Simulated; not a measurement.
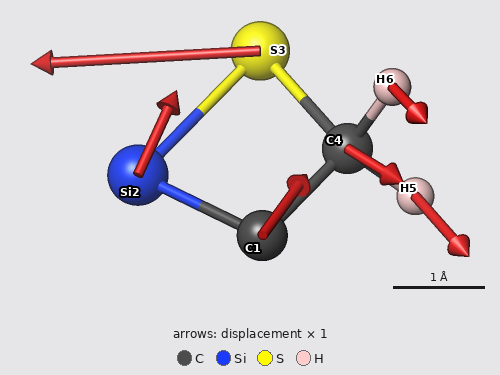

This is a relaxation of C₂H₂SSi. The starting structure is drawn; red arrows show the displacements, at their true length. The two geometries are superimposed by the best rigid fit.

A ball-and-stick model, seen from a free direction.

Theory: RKS PBE0-D4/def2-TZVP. Settings: force threshold 0.005 eV/Å; at most 200 steps.

**What happened in the run?**

S3 moves most after the best rigid fit: 2.57 Å. By element the largest moves are S 2.57 Å, C 1.32 Å, H 1.23 Å, Si 1.11 Å. Some distances before and after: S3–C4 1.864 → 4.782 Å, Si2–C4 2.331 → 2.894 Å, Si2–S3 2.165 → 1.934 Å, C1–C4 1.513 → 1.317 Å. Bonds break, among them: S3–C4 (1.86 → 4.78 Å). Among the angles between lasting bonds that change: C1–Si2–S3 89.3° → 148.4°, Si2–C1–C4 90.5° → 143.8°, C1–C4–H6 112.0° → 125.1°. Groups turn about C1–Si2 by about 180°. The energy falls by 305.9 kJ/mol in 26 accepted moves (28 points after the start). The largest force component goes from 1.3 to 0.0023 eV/Å. The line search rejected the trial steps at points 21, 25 of the run.

The PBE0-D4/def2-TZVP relaxation behind this (6 atoms in its input) needed 98 s (wall time) on 2 threads of Arm Neoverse V1. Launch command: `dft run in.yaml --threads 2 --pin off --events-out ev --progress --plain --max-ram 4352MiB`. The host was shared with other jobs. The program was a development build.
